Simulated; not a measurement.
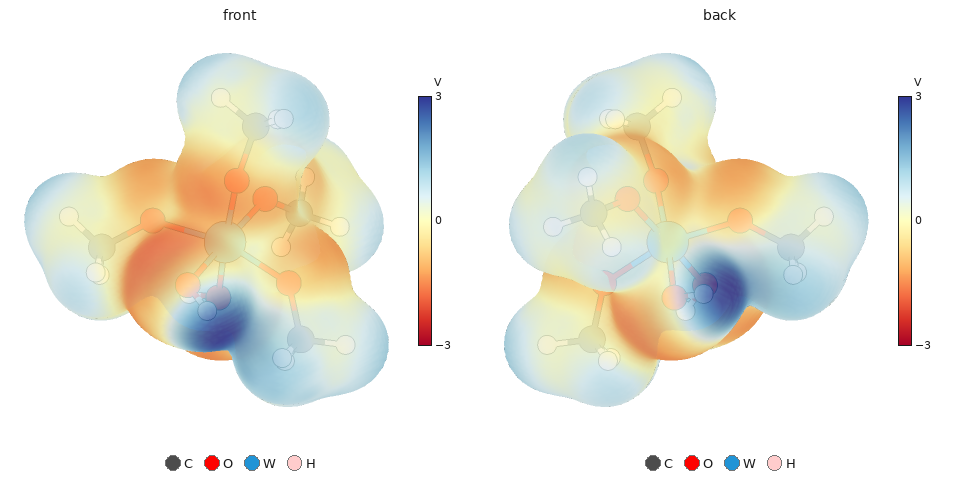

The picture shows: C4H14O6W (SMILES C[O][W]([OH])([OH])([O]C)([O]C)[O]C). The molecular electrostatic potential painted on the density surface at 0.004 e/bohr³, seen from the front and from behind; red is negative and blue positive.

Geometry: PBE0-D4/def2-TZVP; core potentials replace the inner electrons of W.

Level of theory: RKS PBE0-D4/def2-TZVPP.

```xyz
25

C     0.1582    1.2370   -2.4295
O     0.6617    0.3546   -1.4796
W     0.0475   -0.1845    0.2470
O    -0.6196   -0.8168    1.9465
O    -0.7309    1.5917    0.3904
O    -1.6568   -0.6229   -0.4302
C    -2.9575   -0.2846   -0.0760
O     1.4613    0.4851    1.2865
C     1.5588    1.0758    2.5421
O     0.9333   -1.7803   -0.1674
C     1.8072   -2.3134   -1.1062
H     0.9368    1.4733   -3.1610
H    -0.6892    0.7798   -2.9557
H    -0.1945    2.1608   -1.9573
H    -1.4868   -1.2136    2.0366
H    -0.1740    2.3149    0.6832
H    -3.0300    0.7919    0.1100
H    -3.6361   -0.5656   -0.8855
H    -3.2732   -0.8201    0.8305
H     0.9593    0.5135    3.2652
H     2.6060    1.0833    2.8547
H     1.1969    2.1125    2.5192
H     1.4563   -3.3031   -1.4131
H     2.8064   -2.4138   -0.6700
H     1.8589   -1.6554   -1.9806
```

**Describe the electrostatic potential map.**

The most negative region (about −1.7 V) lies over W3 and O4, the most positive (about +2.9 V) over H15 and H16.

The PBE0-D4/def2-TZVPP single point behind this (25 atoms in its input) took 3.5 s of wall time on one NVIDIA H100 GPU, with 11 threads of AMD EPYC 7R13. Command: `dft run in.yaml --threads 11 --pin off --events-out ev --progress --plain --max-ram 174080MiB --backend cuda --devices 0, --max-vram 75GiB`. The host was shared with other jobs. The program was a development build.
